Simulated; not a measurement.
# Sb3Mo: one candidate structure, part 2 of 3

Aim: relax Sb3Mo from this start, BiF3 (D0_3) type (Fm-3m, No. 225), and see where it ends.

DFT PBE, scalar-relativistic, plane waves, PAW.

### 3 A loose first relaxation

Input file input.yaml:

```yaml
crystal:
  lattice:
    - [0.0, 3.8296050053, 3.8296050053]
    - [3.8296050053, 0.0, 3.8296050053]
    - [3.8296050053, 3.8296050053, 0.0]
  atoms:
    - { symbol: Sb, position: [0.5, 0.5, 0.5] }
    - { symbol: Sb, position: [0.25, 0.25, 0.25] }
    - { symbol: Sb, position: [0.75, 0.75, 0.75] }
    - { symbol: Mo, position: [0.0, 0.0, 0.0] }
basis:
  ecutwfc: 420
kpoints:
  mp_grid: { grid: [4, 4, 4] }
hamiltonian:
  xc: pbe
scf:
  occupations: { method: gaussian, width: 0.1 }
  lower_state_search: "off"
output:
  forces: true
  stress: true
  eigenvalues: true
relax:
  adjacent_minimum: "off"
  f_tol: 0.04
  max_steps: 70
  cell: { stress_tol: 0.4 }
```

The run is started by

```console
> dft run input.yaml --threads 1 --pin off --max-ram 2560MiB --backend cpu --events-out ev --progress --plain --runs-dir out
```

What it wrote:

```text
Warning: RAYON_NUM_THREADS=1 ignored (pool sized by the plan → 1); use --threads N
Engine: dft, aarch64-unknown-linux-gnu
Pseudopotentials: kind: paw
Pseudopotential: Sb, paw, valence charge 15, recommended cutoff 420 eV (normal), Sb.paw
Pseudopotential: Mo, paw, valence charge 14, recommended cutoff 420 eV (normal), Mo.paw
Functional definition: PBE
  parameter kappa = 0.804
  parameter beta = 0.06672455060314922
  exchange = pbe_x(kappa = kappa, mu = beta*pi^2/3)
  correlation = pbe_c(beta = beta)
Crystal: 4 atoms, lattice volume = 112.329 Å³
Basis set: ecut = 420 eV, 2133 PW (Γ), exchange–correlation on 80×80×80 points (8 copies of the dense FFT grid, shifted against one another)
Bands: 36, of which v1, the nominal top of the filled ones, is band 30 counted from 1 (29 counted from 0)
Symmetry: 48 space group operations
Space group: Fm-3m (ITA 225), of the structure as read, at distance tolerance 4.8e-5 Å
k-points: 8 of 64
Non-local potential: Sb, projectors of the file, l = 0: 2, l = 1: 2, l = 2: 2, l = 3: 2
Non-local potential: Mo, projectors of the file, l = 0: 3, l = 1: 2, l = 2: 2, l = 3: 1
PAW form: soft (Blöchl's): semilocal exchange-correlation on the pseudo side does not see the compensation charge
PAW one-centre angular grid: Sb, 590 points (default); XC on 64 Gauss nodes
PAW one-centre angular grid: Mo, 590 points (default); XC on 64 Gauss nodes
Initial density: superposition of atomic densities (neutral atoms: chi_scale 0, normalization atom), corrected by the library's trained network
Initial wavefunctions: pseudopotential atomic-orbital guess
Functional: x = pbe(κ = 0.804, μ = 0.2195149727645171), c = pbe(β = 0.06672455060314922)
SCF iter   1: F=—  HF=-24405.903528 eV  |F-HF|=—  |Δ(HF+E_count)|=         —  Δρ=3.81e-3  dr2=4.24e-2  ethr=1.77e-3  ⟨swp⟩=6.5  Hψ=1119  notcnv=0
preconditioner: auto → Kerker (q_TF=auto, 2.451 Å⁻¹)  [metal: Δε(μ)=0.023 eV  Ē_g=5.593 eV  σ=0.100 eV  W_gap=0.13  n_scr=26 (ndim 8)  ℏωp=16.1 eV  f_vac=0.000  D(μ)=10.20/eV (n_scr^D=136)]
SCF iter   2: F=—  HF=-24405.902168 eV  |F-HF|=—  |Δ(HF+E_count)|=   1.36e-3  Δρ=2.23e-3  dr2=1.42e-2  ethr=7.19e-5  ⟨swp⟩=1.8  Hψ=365  notcnv=0
SCF iter   3: F=—  HF=-24405.901620 eV  |F-HF|=—  |Δ(HF+E_count)|=   5.48e-4  Δρ=3.05e-4  dr2=8.37e-5  ethr=2.41e-5  ⟨swp⟩=1.9  Hψ=298  notcnv=0  defer=1
SCF iter   4: F=—  HF=-24405.901648 eV  |F-HF|=—  |Δ(HF+E_count)|=   2.73e-5  Δρ=9.53e-5  dr2=2.16e-5  ethr=1.42e-7  ⟨swp⟩=2.0  Hψ=364  notcnv=0  defer=1
SCF iter   5: F=—  HF=-24405.901647 eV  |F-HF|=—  |Δ(HF+E_count)|=   9.15e-7  Δρ=2.69e-5  dr2=1.21e-6  ethr=3.65e-8  ⟨swp⟩=1.5  Hψ=286  notcnv=0  defer=1
SCF iter   6: F=-24405.901647 eV  HF=-24405.901647 eV  |F-HF|=5.48e-8  |Δ(HF+E_count)|=   3.25e-8  Δρ=6.65e-6  dr2=8.44e-8  ethr=1.69e-10  ⟨swp⟩=8.2  Hψ=1244  notcnv=0
SCF 1 converged in 6 iterations: F = -24405.901647 eV  dr2 = 8.44e-8
relax step   1: F+E_penalty+E_count = -24405.90164676 eV  Δ(F+E_penalty+E_count) = +0.000e0 eV  max|allowed force component| = 6.361e-18 eV/Å  Δτ_max = 0.0000 Å  P = -12.627 GPa  Ω = 112.329 Å³  (6 SCF iters, dr2 threshold 1.00e-7 eV, accepted)
Crystal: 4 atoms, lattice volume = 96.689 Å³
Basis set: ecut = 420 eV, 1917 PW (Γ), exchange–correlation on 80×80×80 points (8 copies of the dense FFT grid, shifted against one another)
Initial density: handed on by an earlier stage of this run
Initial wavefunctions: those handed on with the density
iter 1 solved again at ethr=1.82e-4 eV; its pass at ethr=3.10e-3 eV (dr2=1.08e-1 eV) is discarded
SCF iter   1: F=—  HF=-24406.923704 eV  |F-HF|=—  |Δ(HF+E_count)|=         —  Δρ=8.34e-3  dr2=1.09e-1  ethr=1.82e-4  ⟨swp⟩=1.0  Hψ=1516  notcnv=0
preconditioner: auto → Resta (q_TF=auto, 2.513 Å⁻¹)  ε∞=8.5  [insulator: Δε(μ)=0.135 eV  Ē_g=6.333 eV  σ=0.100 eV  W_gap=0.57  n_scr=26 (ndim 8)  ℏωp=17.3 eV  f_vac=0.000  D(μ)=5.39/eV (n_scr^D=58)  ε∞_Penn≈8.5]
SCF iter   2: F=—  HF=-24406.913677 eV  |F-HF|=—  |Δ(HF+E_count)|=   1.00e-2  Δρ=4.65e-3  dr2=3.06e-2  ethr=1.82e-4  ⟨swp⟩=1.1  Hψ=290  notcnv=0
SCF iter   3: F=—  HF=-24406.910251 eV  |F-HF|=—  |Δ(HF+E_count)|=   3.43e-3  Δρ=5.65e-4  dr2=2.28e-4  ethr=5.19e-5  ⟨swp⟩=1.9  Hψ=308  notcnv=0
SCF iter   4: F=—  HF=-24406.910346 eV  |F-HF|=—  |Δ(HF+E_count)|=   9.53e-5  Δρ=8.72e-5  dr2=7.33e-6  ethr=3.86e-7  ⟨swp⟩=2.0  Hψ=444  notcnv=0
SCF iter   5: F=—  HF=-24406.910347 eV  |F-HF|=—  |Δ(HF+E_count)|=   1.23e-6  Δρ=2.74e-5  dr2=4.10e-7  ethr=1.24e-8  ⟨swp⟩=2.0  Hψ=498  notcnv=0
SCF iter   6: F=-24406.910347 eV  HF=-24406.910347 eV  |F-HF|=8.81e-9  |Δ(HF+E_count)|=   7.59e-8  Δρ=4.46e-6  dr2=1.92e-8  ethr=6.78e-10  ⟨swp⟩=5.4  Hψ=1069  notcnv=0
SCF 2 converged in 6 iterations: F = -24406.910347 eV  dr2 = 1.92e-8
relax step   2: F+E_penalty+E_count = -24406.91034746 eV  Δ(F+E_penalty+E_count) = -1.009e0 eV  max|allowed force component| = 1.110e-16 eV/Å  Δτ_max = 0.0000 Å  P = -6.949 GPa  Ω = 96.689 Å³  energy of the carried Pulay correction = +3.329e-3 eV  (6 SCF iters, dr2 threshold 4.00e-7 eV, accepted)
Crystal: 4 atoms, lattice volume = 82.679 Å³
Basis set: ecut = 420 eV, 1639 PW (Γ), exchange–correlation on 80×80×80 points (8 copies of the dense FFT grid, shifted against one another)
iter 1 solved again at ethr=3.96e-5 eV; its pass at ethr=3.10e-3 eV (dr2=2.34e-2 eV) is discarded
SCF iter   1: F=—  HF=-24406.982797 eV  |F-HF|=—  |Δ(HF+E_count)|=         —  Δρ=5.49e-3  dr2=2.39e-2  ethr=3.96e-5  ⟨swp⟩=1.5  Hψ=1613  notcnv=0
preconditioner: auto → Resta (q_TF=auto, 2.579 Å⁻¹)  ε∞=7.7  [insulator: Δε(μ)=0.123 eV  Ē_g=7.207 eV  σ=0.100 eV  W_gap=0.61  n_scr=26 (ndim 8)  ℏωp=18.7 eV  f_vac=0.000  D(μ)=3.15/eV (n_scr^D=26)  ε∞_Penn≈7.7]
SCF iter   2: F=—  HF=-24406.980412 eV  |F-HF|=—  |Δ(HF+E_count)|=   2.38e-3  Δρ=3.34e-3  dr2=8.61e-3  ethr=3.96e-5  ⟨swp⟩=1.0  Hψ=288  notcnv=0
SCF iter   3: F=—  HF=-24406.979182 eV  |F-HF|=—  |Δ(HF+E_count)|=   1.23e-3  Δρ=2.55e-4  dr2=3.56e-5  ethr=1.46e-5  ⟨swp⟩=2.2  Hψ=395  notcnv=0
SCF iter   4: F=—  HF=-24406.979199 eV  |F-HF|=—  |Δ(HF+E_count)|=   1.70e-5  Δρ=5.53e-5  dr2=2.49e-6  ethr=6.03e-8  ⟨swp⟩=2.4  Hψ=482  notcnv=0
iter 5 did not close the SCF: its close was put off for the readings that it lacked (scf_convergence_deferred on its scf_iter line)
SCF iter   5: F=-24406.979199 eV  HF=-24406.979199 eV  |F-HF|=5.02e-8  |Δ(HF+E_count)|=   4.67e-7  Δρ=1.45e-5  dr2=9.19e-8  ethr=4.23e-9  ⟨swp⟩=2.0  Hψ=368  notcnv=0
SCF iter   6: F=-24406.979199 eV  HF=-24406.979199 eV  |F-HF|=8.88e-10  |Δ(HF+E_count)|=   1.77e-8  Δρ=2.75e-6  dr2=4.83e-9  ethr=1.56e-10  ⟨swp⟩=2.5  Hψ=1052  notcnv=0
SCF 3 converged in 6 iterations: F = -24406.979199 eV  dr2 = 4.83e-9
relax step   3: F+E_penalty+E_count = -24406.97919922 eV  Δ(F+E_penalty+E_count) = -6.885e-2 eV  max|allowed force component| = 7.286e-17 eV/Å  Δτ_max = 0.0000 Å  P = +7.813 GPa  Ω = 82.679 Å³  energy of the carried Pulay correction = +6.767e-3 eV  (6 SCF iters, dr2 threshold 4.00e-7 eV, accepted)
Crystal: 4 atoms, lattice volume = 89.546 Å³
Basis set: ecut = 420 eV, 1807 PW (Γ), exchange–correlation on 80×80×80 points (8 copies of the dense FFT grid, shifted against one another)
iter 1 solved again at ethr=9.65e-6 eV; its pass at ethr=3.10e-3 eV (dr2=5.69e-3 eV) is discarded
SCF iter   1: F=—  HF=-24407.105689 eV  |F-HF|=—  |Δ(HF+E_count)|=         —  Δρ=2.67e-3  dr2=6.29e-3  ethr=9.65e-6  ⟨swp⟩=2.2  Hψ=1647  notcnv=0
preconditioner: auto → Resta (q_TF=auto, 2.545 Å⁻¹)  ε∞=8.2  [insulator: Δε(μ)=0.232 eV  Ē_g=6.719 eV  σ=0.100 eV  W_gap=0.63  n_scr=26 (ndim 8)  ℏωp=18.0 eV  f_vac=0.000  D(μ)=3.97/eV (n_scr^D=26)  ε∞_Penn≈8.2]
SCF iter   2: F=—  HF=-24407.105174 eV  |F-HF|=—  |Δ(HF+E_count)|=   5.15e-4  Δρ=1.65e-3  dr2=2.37e-3  ethr=9.65e-6  ⟨swp⟩=1.0  Hψ=288  notcnv=0
SCF iter   3: F=—  HF=-24407.104859 eV  |F-HF|=—  |Δ(HF+E_count)|=   3.15e-4  Δρ=1.58e-4  dr2=2.51e-5  ethr=4.01e-6  ⟨swp⟩=2.0  Hψ=338  notcnv=0
SCF iter   4: F=—  HF=-24407.104853 eV  |F-HF|=—  |Δ(HF+E_count)|=   6.52e-6  Δρ=4.36e-5  dr2=1.85e-6  ethr=4.26e-8  ⟨swp⟩=2.0  Hψ=374  notcnv=0
iter 5 did not close the SCF: its close was put off for the readings that it lacked (scf_convergence_deferred on its scf_iter line)
SCF iter   5: F=-24407.104853 eV  HF=-24407.104853 eV  |F-HF|=1.24e-7  |Δ(HF+E_count)|=   2.07e-7  Δρ=1.29e-5  dr2=1.33e-7  ethr=3.13e-9  ⟨swp⟩=2.0  Hψ=516  notcnv=0
SCF iter   6: F=-24407.104853 eV  HF=-24407.104853 eV  |F-HF|=1.09e-10  |Δ(HF+E_count)|=   3.40e-8  Δρ=3.62e-6  dr2=8.58e-9  ethr=2.26e-10  ⟨swp⟩=2.8  Hψ=1090  notcnv=0
SCF 4 converged in 6 iterations: F = -24407.104853 eV  dr2 = 8.58e-9
relax step   4: F+E_penalty+E_count = -24407.10485315 eV  Δ(F+E_penalty+E_count) = -1.257e-1 eV  max|allowed force component| = 7.286e-17 eV/Å  Δτ_max = 0.0000 Å  P = -1.188 GPa  Ω = 89.546 Å³  energy of the carried Pulay correction = +5.022e-3 eV  (6 SCF iters, dr2 threshold 4.00e-7 eV, accepted)
Crystal: 4 atoms, lattice volume = 88.442 Å³
Basis set: ecut = 420 eV, 1759 PW (Γ), exchange–correlation on 80×80×80 points (8 copies of the dense FFT grid, shifted against one another)
iter 1 solved again at ethr=2.97e-7 eV; its pass at ethr=3.10e-3 eV (dr2=1.75e-4 eV) is discarded
SCF iter   1: F=—  HF=-24407.109302 eV  |F-HF|=—  |Δ(HF+E_count)|=         —  Δρ=4.35e-4  dr2=1.67e-4  ethr=2.97e-7  ⟨swp⟩=2.8  Hψ=1453  notcnv=0
preconditioner: auto → Resta (q_TF=auto, 2.550 Å⁻¹)  ε∞=8.1  [insulator: Δε(μ)=0.241 eV  Ē_g=6.796 eV  σ=0.100 eV  W_gap=0.54  n_scr=26 (ndim 8)  ℏωp=18.1 eV  f_vac=0.000  D(μ)=3.87/eV (n_scr^D=26)  ε∞_Penn≈8.1]
SCF iter   2: F=—  HF=-24407.109287 eV  |F-HF|=—  |Δ(HF+E_count)|=   1.46e-5  Δρ=2.65e-4  dr2=6.05e-5  ethr=2.82e-7  ⟨swp⟩=1.0  Hψ=288  notcnv=0
iter 3 did not close the SCF: its close was put off for the readings that it lacked (scf_convergence_deferred on its scf_iter line)
SCF iter   3: F=-24407.109279 eV  HF=-24407.109279 eV  |F-HF|=1.52e-8  |Δ(HF+E_count)|=   8.22e-6  Δρ=2.25e-5  dr2=3.60e-7  ethr=1.03e-7  ⟨swp⟩=2.0  Hψ=335  notcnv=0
iter 4 did not close the SCF: its close was put off for the readings that it lacked (scf_convergence_deferred on its scf_iter line)
SCF iter   4: F=-24407.109279 eV  HF=-24407.109279 eV  |F-HF|=1.27e-8  |Δ(HF+E_count)|=   9.25e-8  Δρ=5.34e-6  dr2=2.66e-8  ethr=6.09e-10  ⟨swp⟩=2.0  Hψ=518  notcnv=0
iter 5 did not close the SCF: its close was put off for the readings that it lacked (scf_convergence_deferred on its scf_iter line)
SCF iter   5: F=-24407.109279 eV  HF=-24407.109279 eV  |F-HF|=3.38e-10  |Δ(HF+E_count)|=   3.40e-9  Δρ=1.46e-6  dr2=9.65e-10  ethr=4.50e-11  ⟨swp⟩=2.0  Hψ=491  notcnv=0
SCF iter   6: F=-24407.109279 eV  HF=-24407.109279 eV  |F-HF|=7.28e-12  |Δ(HF+E_count)|=  6.55e-11  Δρ=3.19e-7  dr2=6.66e-11  ethr=1.64e-12  ⟨swp⟩=1.0  Hψ=805  notcnv=0
SCF 5 converged in 6 iterations: F = -24407.109279 eV  dr2 = 6.66e-11
relax step   5: F+E_penalty+E_count = -24407.10927887 eV  Δ(F+E_penalty+E_count) = -4.426e-3 eV  max|allowed force component| = 1.099e-16 eV/Å  Δτ_max = 0.0000 Å  P = -0.002 GPa  Ω = 88.442 Å³  energy of the carried Pulay correction = +5.294e-3 eV  (6 SCF iters, dr2 threshold 4.00e-7 eV, accepted)
Basis set: ecut = 420 eV, 1759 PW (Γ), exchange–correlation on 72×72×72 points (8 copies of the dense FFT grid, shifted against one another)
Initial wavefunctions: pseudopotential atomic-orbital guess (no wavefunctions were taken with the density)
iter 1 solved again at ethr=1.80e-7 eV; its pass at ethr=3.10e-3 eV (dr2=1.06e-4 eV) is discarded
SCF iter   1: F=—  HF=-24407.104269 eV  |F-HF|=—  |Δ(HF+E_count)|=         —  Δρ=2.54e-4  dr2=6.43e-6  ethr=1.80e-7  ⟨swp⟩=3.0  Hψ=1824  notcnv=0
preconditioner: auto → Resta (q_TF=auto, 2.550 Å⁻¹)  ε∞=8.1  [insulator: Δε(μ)=0.241 eV  Ē_g=6.795 eV  σ=0.100 eV  W_gap=0.55  n_scr=26 (ndim 8)  ℏωp=18.1 eV  f_vac=0.000  D(μ)=3.87/eV (n_scr^D=26)  ε∞_Penn≈8.1]
SCF iter   2: F=—  HF=-24407.104276 eV  |F-HF|=—  |Δ(HF+E_count)|=   6.99e-6  Δρ=1.34e-4  dr2=1.76e-6  ethr=1.09e-8  ⟨swp⟩=2.2  Hψ=403  notcnv=0
SCF iter   3: F=—  HF=-24407.104278 eV  |F-HF|=—  |Δ(HF+E_count)|=   2.19e-6  Δρ=7.67e-6  dr2=1.77e-8  ethr=2.99e-9  ⟨swp⟩=2.0  Hψ=526  notcnv=0
iter 4 did not close the SCF: its close was put off for the readings that it lacked (scf_convergence_deferred on its scf_iter line)
SCF iter   4: F=-24407.104278 eV  HF=-24407.104278 eV  |F-HF|=7.13e-10  |Δ(HF+E_count)|=   2.42e-8  Δρ=1.75e-6  dr2=2.38e-9  ethr=2.99e-11  ⟨swp⟩=2.2  Hψ=417  notcnv=0
iter 5 did not close the SCF: its close was put off for the readings that it lacked (scf_convergence_deferred on its scf_iter line)
SCF iter   5: F=-24407.104278 eV  HF=-24407.104278 eV  |F-HF|=2.55e-11  |Δ(HF+E_count)|=  2.91e-10  Δρ=2.19e-7  dr2=3.54e-11  ethr=4.03e-12  ⟨swp⟩=2.8  Hψ=507  notcnv=0
SCF iter   6: F=-24407.104278 eV  HF=-24407.104278 eV  |F-HF|=7.28e-12  |Δ(HF+E_count)|=  1.09e-11  Δρ=6.15e-8  dr2=2.17e-12  ethr=1.00e-12  ⟨swp⟩=2.0  Hψ=778  notcnv=0
SCF 6 converged in 6 iterations: F = -24407.104278 eV  dr2 = 2.17e-12
relax step   6: F+E_penalty+E_count = -24407.10427817 eV  Δ(F+E_penalty+E_count) = +5.001e-3 eV  max|allowed force component| = 1.099e-16 eV/Å  Δτ_max = 0.0000 Å  P = -0.023 GPa  Ω = 88.442 Å³  stress off target by 2.30e-2 GPa  SCF on the basis re-selected at this cell (its energy is not comparable with the rows above)  (6 SCF iters)
basis re-selected at this cell: Δ(F+E_penalty+E_count) = +5.001e-3 eV, ΔP = -0.021 GPa vs the last step (what re-selecting the basis moved, of the pressure what is left beyond the Pulay correction that the steps carried, after the strain that the cell walked since its last selection, with what the two solves' SCF thresholds leave and, on support functions, any second-order correction that the steps lacked; it is no measure of the basis error at this ecutwfc). The dense FFT grid was sized anew with the basis: this SCF ran on 36×36×36 points, the steps before it on 40×40×40, so part of this shift can come from that change (see relax.cell in the input reference). This SCF's stress stands 2.30e-2 GPa from its target on what of the cell is left free (relax.cell.stress_tol is 4.00e-1 GPa) and its largest allowed force component is 1.10e-16 eV/Å (relax.f_tol is 4.00e-2 eV/Å): within both
SCF converged after 6 iterations
Free energy (F): -24407.104278 eV
Harris-Foulkes:  -24407.104278 eV  (|F-HF|=7.28e-12)
Internal energy: -24407.084913 eV  (E = F + TS)
E sigma→0 (E₀):  -24407.094596 eV
Entropy (-TS):   -0.019365 eV (-4.841 meV/atom)
Fermi energy:    14.564905 eV
--- Per-component energies (eV) ---
  E_band       = -441.397610
  E_kinetic    = 1062.009637
  E_local      = -4857.305344  (includes V_loc(G=0)·N_el)
  E_nonlocal   = 1232.741371
  E_hartree    = 2134.423411
  E_xc         = -599.018638
  E_vxc        = -518.189238  (∫ρ·V_xc dr)
  E_paw        = -16928.993370  (= ΣΔE_a)
  E_vpaw       = -1629.500781  (= ΣTr[D̂ρ^β])
  E_aug_tail   = 0.000040  (compensation charges beyond the density's cutoff)
  E_ewald      = -6450.942021
  E_smearing   = -0.019365  (= −TS)
  E_closure    = 0.000000  (closes the sum)
  Σ components = -24407.104278   (vs F -24407.104278, Δ=0.00e0)
--- Forces (eV/Å), atoms counted from 1 ---
  atom   1  Sb     0.00000000    -0.00000000     0.00000000
  atom   2  Sb     0.00000000     0.00000000    -0.00000000
  atom   3  Sb    -0.00000000    -0.00000000     0.00000000
  atom   4  Mo    -0.00000000     0.00000000    -0.00000000
  max |Σ_I F_I| component: 9.25e-18 eV/Å
--- Stress (GPa, compression-positive) ---
       -0.022988      -0.000000      -0.000000
       -0.000000      -0.022988      -0.000000
       -0.000000      -0.000000      -0.022988
  P = ⅓ Tr σ = -0.0230 GPa (-0.230 kbar)
--- Band table (eV; the first three rows and the last of 8) ---
  k-point 0: bands = ["-46.2887", "-20.3577", "-20.3577", "-20.3577", "-14.9635", "-14.9635", "-14.9635", "-14.9334", "-14.9334", "-14.4367", "-14.4367", "-14.4273", "-14.4273", "-14.4273", "-14.3956", "-14.3956", "-14.3956", "-14.3743", "-14.3743", "1.2823", "7.3564", "8.8930", "10.4945", "10.4945", "10.4945", "11.8796", "11.8796", "11.8796", "13.5810", "13.5810", "15.6244", "15.6244", "15.6244", "16.9456", "16.9456", "16.9456"]
  k-point 1: bands = ["-46.2887", "-20.3583", "-20.3577", "-20.3577", "-14.9651", "-14.9651", "-14.9623", "-14.9314", "-14.9314", "-14.4293", "-14.4293", "-14.4227", "-14.4227", "-14.4219", "-14.4044", "-14.3979", "-14.3979", "-14.3836", "-14.3836", "1.8334", "5.9870", "7.7019", "10.1714", "10.1714", "11.5062", "11.8918", "11.8918", "13.5013", "14.4494", "14.4494", "14.8725", "14.8725", "14.9369", "17.6815", "17.6815", "17.9696"]
  k-point 2: bands = ["-46.2887", "-20.3588", "-20.3578", "-20.3578", "-14.9668", "-14.9668", "-14.9607", "-14.9294", "-14.9294", "-14.4187", "-14.4187", "-14.4174", "-14.4128", "-14.4085", "-14.4085", "-14.4065", "-14.4065", "-14.3996", "-14.3996", "3.0060", "4.0947", "7.2935", "9.8564", "9.8564", "11.4471", "12.4278", "12.4278", "13.4553", "13.4553", "15.4774", "15.7653", "15.7757", "15.7757", "17.5930", "19.4743", "19.4743"]
  k-point 7: bands = ["-46.2887", "-20.3584", "-20.3584", "-20.3579", "-14.9685", "-14.9634", "-14.9634", "-14.9298", "-14.9279", "-14.4264", "-14.4264", "-14.4243", "-14.4231", "-14.4105", "-14.4074", "-14.4074", "-14.3938", "-14.3894", "-14.3894", "4.1328", "4.6519", "4.6519", "8.2622", "11.2283", "11.2283", "13.0434", "13.3663", "13.4057", "14.5024", "15.1595", "15.1595", "16.2746", "16.4785", "18.1786", "18.1786", "18.5469"]
--- Relaxed structure (5 steps of the walk, 5 accepted, 1 SCFs on fresh bases) ---
  F+E_penalty+E_count = -24407.10427817 eV   max|allowed force component| = 1.099e-16 eV/Å   (the final SCF, on the basis selected at the relaxed cell)
  cell:  # Å, volume = 88.4416 Å³
    - [-2.7323932550397168e-33, 3.5362435627306223, 3.5362435627306223]
    - [3.5362435627306223, -1.9171337249775084e-33, 3.5362435627306223]
    - [3.5362435627306223, 3.5362435627306223, 8.534748155100114e-34]
  atoms:
    - { symbol: Sb, position: [0.49999999999999994, 0.49999999999999994, 0.49999999999999994] }
    - { symbol: Sb, position: [0.24999999999999997, 0.24999999999999997, 0.24999999999999997] }
    - { symbol: Sb, position: [0.7499999999999999, 0.7499999999999999, 0.7499999999999999] }
    - { symbol: Mo, position: [-3.037764093005082e-34, 4.088267176400506e-34, 1.9496290326273422e-34] }
```

Wall time 11 s (1 thread of Arm Neoverse V2, shared host); peak memory 0.37 GiB.

Step by step:

```
step  energy from step 1 (eV/cell)  largest force component (eV/Å)  pressure (GPa)  volume (Å³)
   1                        0.0000                          0.0000          -12.63       112.33
   2                       -1.0087                          0.0000           -6.95        96.69
   3                       -1.0776                          0.0000            7.81        82.68
   4                       -1.2032                          0.0000           -1.19        89.55
   5                       -1.2076                          0.0000            0.00        88.44
   6                       -1.2026                          0.0000           -0.02        88.44
```

Step 1 is the start. Step 6 repeats the geometry before it on a plane-wave basis chosen anew for that cell, so its energy need not be comparable with the rows above.

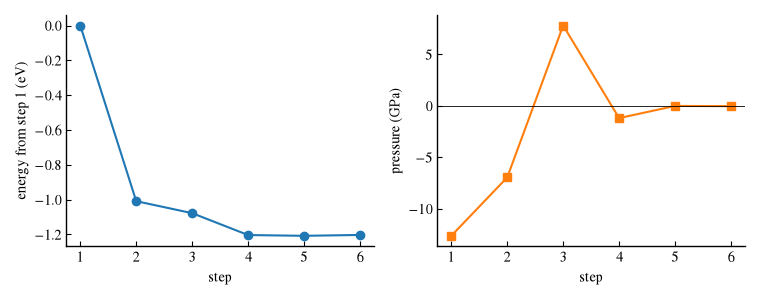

Energy and pressure along the relaxation.

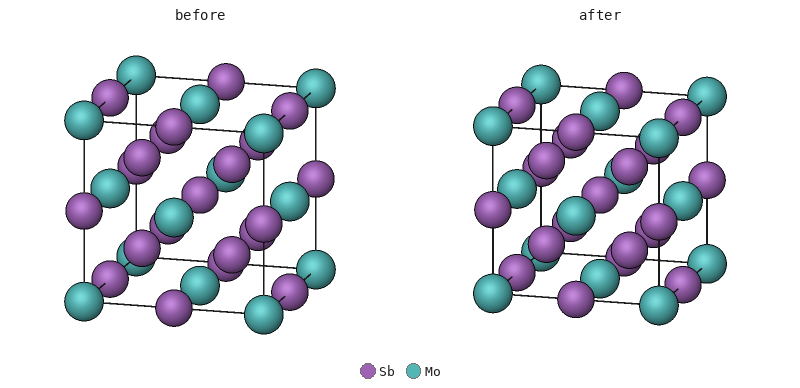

Before and after, at one scale.

Lengths and angles in the start's conventional setting:

|  | before | after | change |
| --- | --- | --- | --- |
| a (Å) | 7.659 | 7.072 | -7.7 % |
| b (Å) | 7.659 | 7.072 | -7.7 % |
| c (Å) | 7.659 | 7.072 | -7.7 % |
| volume (Å³/atom) | 28.08 | 22.11 | -21.3 % |
| shortest distance (Å) | 3.317 | 3.062 | -7.7 % |
| space group (0.01 Å) | Fm-3m | Fm-3m | same |

Forces and stress were held to the start's 48 operations: a distortion of lower symmetry was not tested.

(Continued in part 3 of 3.)
